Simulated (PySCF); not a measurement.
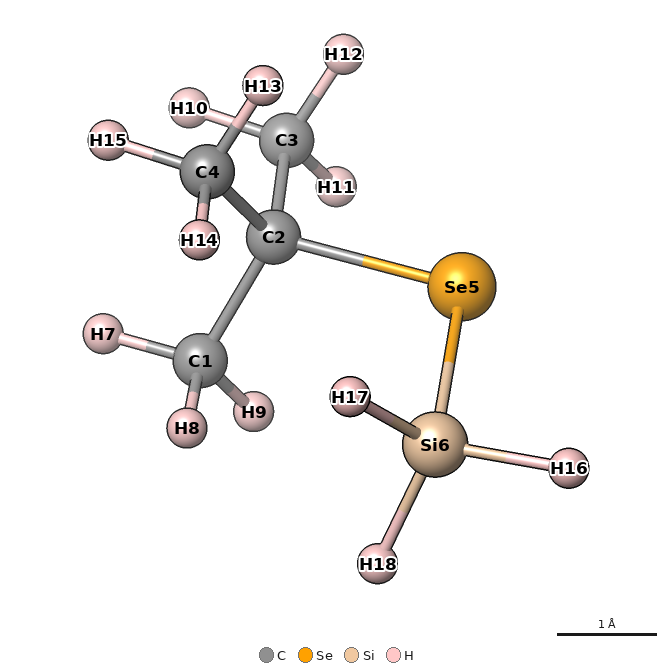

Orthographic view. Depth is shown by fading: the farther an atom, the more it takes the colour of the background. The geometry was computed by an optimisation with GFN2-xTB. No frequency run is at hand to confirm it as a minimum.

Write a MOL file (V2000) with the atoms in numerical order, bonds sorted by atom number with the orders drawn, and coordinates in the frame of the picture: x right, y up, z towards the viewer, origin at the mean position.

```
C4H12SeSi
                    3D

 18 17  0  0  0  0  0  0  0  0999 V2000
   -0.8700   -0.8100   -0.8800 C   0  0  0  0  0  0  0  0  0  0  0  0
   -0.1200    0.4500   -0.4400 C   0  0  0  0  0  0  0  0  0  0  0  0
    0.0100    1.4300   -1.6000 C   0  0  0  0  0  0  0  0  0  0  0  0
   -0.8000    1.1100    0.7500 C   0  0  0  0  0  0  0  0  0  0  0  0
    1.7900   -0.0600    0.0700 Se  0  0  0  0  0  2  0  0  0  0  0  0
    1.5100   -1.6600    1.6600 Si  0  0  0  0  0  4  0  0  0  0  0  0
   -1.8500   -0.5300   -1.2600 H   0  0  0  0  0  0  0  0  0  0  0  0
   -1.0000   -1.4900   -0.0400 H   0  0  0  0  0  0  0  0  0  0  0  0
   -0.3300   -1.3200   -1.6700 H   0  0  0  0  0  0  0  0  0  0  0  0
   -0.9800    1.7500   -1.9200 H   0  0  0  0  0  0  0  0  0  0  0  0
    0.5100    0.9600   -2.4400 H   0  0  0  0  0  0  0  0  0  0  0  0
    0.5800    2.3000   -1.3000 H   0  0  0  0  0  0  0  0  0  0  0  0
   -0.2300    1.9800    1.0700 H   0  0  0  0  0  0  0  0  0  0  0  0
   -0.8800    0.4200    1.5900 H   0  0  0  0  0  0  0  0  0  0  0  0
   -1.8000    1.4300    0.4700 H   0  0  0  0  0  0  0  0  0  0  0  0
    2.8700   -1.9000    2.1300 H   0  0  0  0  0  0  0  0  0  0  0  0
    0.6500   -1.1700    2.7300 H   0  0  0  0  0  0  0  0  0  0  0  0
    0.9300   -2.8700    1.0800 H   0  0  0  0  0  0  0  0  0  0  0  0
  1  2  1  0
  1  7  1  0
  1  8  1  0
  1  9  1  0
  2  3  1  0
  2  4  1  0
  2  5  1  0
  3 10  1  0
  3 11  1  0
  3 12  1  0
  4 13  1  0
  4 14  1  0
  4 15  1  0
  5  6  1  0
  6 16  1  0
  6 17  1  0
  6 18  1  0
M  END
```

The TDDFT CAM-B3LYP/def2-SVPD run behind this (18 atoms in its input) took 45 s (wall time) on one thread of AMD EPYC 9R45, with a peak memory of 1.1 GiB. The host was shared, so the time is rough.
